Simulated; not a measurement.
SiSe: single-point calculation

System: SiSe.
Method: CAM-B3LYP/def2-SVP, RKS.

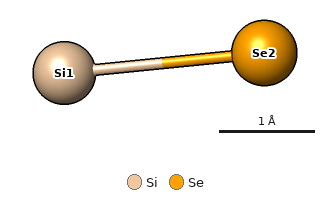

The structure as given in the input (ball-and-stick view, seen at an oblique angle; atoms are numbered from 1 in the order of the input). Bond lengths as drawn: Se–Si 2.20 Å.

The input:
```yaml
crystal:
  periodic: [false, false, false]
  atoms:
    - {symbol: Si, position_ang: [1.396120, 0.710330, 0.308930]}
    - {symbol: Se, position_ang: [-0.359790, 0.716670, 1.628310]}
basis:
  gaussian:
    orbitals: def2-SVP
    ghost_atoms: [{symbol: Li, position_ang: [-1.497070, -0.599580, -0.046520]}, {symbol: I, position_ang: [0.460730, -0.827420, -1.890730]}]
hamiltonian: {xc: {name: CAM-B3LYP}}
```

Machine: 1 thread of Intel Xeon @ 2.70GHz, 189 GiB of memory available, shared host.

Command:
```bash
dft run run.yaml --threads 1 --pin off --max-ram 2610MiB --events-out events.jsonl --progress --plain --runs-dir runs
```

The program's output:
```
Functional definition: CAM-B3LYP
  name "CAM-B3LYP"
  parameter alpha = 0.19
  parameter beta = 0.46
  parameter omega = 0.33/bohr
  parameter ac = 0.81
  exchange = (1 - alpha - beta)*b88_x + beta*b88_x_sr(omega) + alpha*exact_x + beta*exact_x_lr(omega)
  correlation = (1 - ac)*vwn5_c + ac*lyp_c
693 factors; integrals over basis functions are off by at most 9.7e-4 eV
248 factors; integrals over basis functions are off by at most 4.1e-5 eV
mean field evaluation 1: about -73218.4191 eV, gradient 1.9e1 eV
mean field evaluation 2: about -73212.9920 eV, gradient 4.5e1 eV
mean field evaluation 4: about -73220.0519 eV, gradient 5.9e-1 eV
mean field evaluation 8: about -73220.0523 eV, gradient 3.4e-2 eV
mean field evaluation 16: about -73220.0523 eV, gradient 3.0e-5 eV
mean field -73220.05228867 eV, -2690.7872912748 hartree, gradient 3.0e-5 eV, S^2 0.000000; 0 other end points of the search recorded, 0 dependent functions left out
reference -73220.05241376 eV, -2690.7872958718 hartree; 24, 24 occupied and 61, 61 virtual orbitals, 693 factors
Total energy: -73220.05241376 eV, -2690.7872958718 hartree
```

Results in brief:

```csv
quantity,value
outcome,converged
total energy,−2690.787296 hartree
basis functions,85
SCF solution under orbital rotations,stable
wall time,2.6 s
peak memory,0.17 GiB
```
